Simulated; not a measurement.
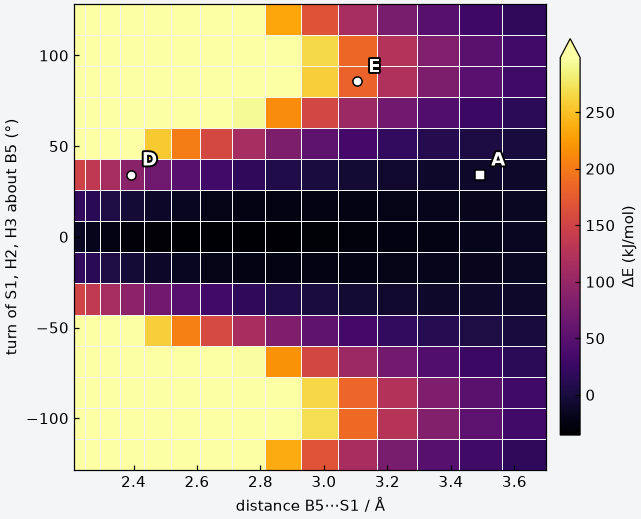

The pair H₂S···BF₃. The turn is about an axis along (0.29, −0.92, −0.25) in the frame of the relaxed pair, normal to the line between the partners. The first coordinate is: distance B5···S1; the second: turn of S1, H2, H3 about B5. The scan uses a 15 × 15 grid. Points are written as (first, second). Energies are in kJ/mol, from the two partners far apart, frozen as in the relaxed pair, each in its own basis (no counterpoise correction). Energies and slopes of some neighbouring points disagree (a jump in structure or state, or too coarse a mesh). All numbers below come from an electronic-structure code, RKS PBE0-D4/def2-SVPD.

The picture shows one coloured cell a grid point, one colour for all values above the top of the scale, lettered points.

Is A the lowest point of the computed grid?

No. A lies 25 kJ/mol above the lowest grid point, which is at (2.658 Å, 0.0°).

Rank the lettered points by energy, lowest first.

A (−10 kJ/mol), D (90 kJ/mol), E (181 kJ/mol).

Time and hardware: a run of the calculation behind this (7 atoms in its input) took 13 min of wall time on one thread of Intel Xeon 6975P-C (Granite Rapids). The host was shared, and the program was a development build.
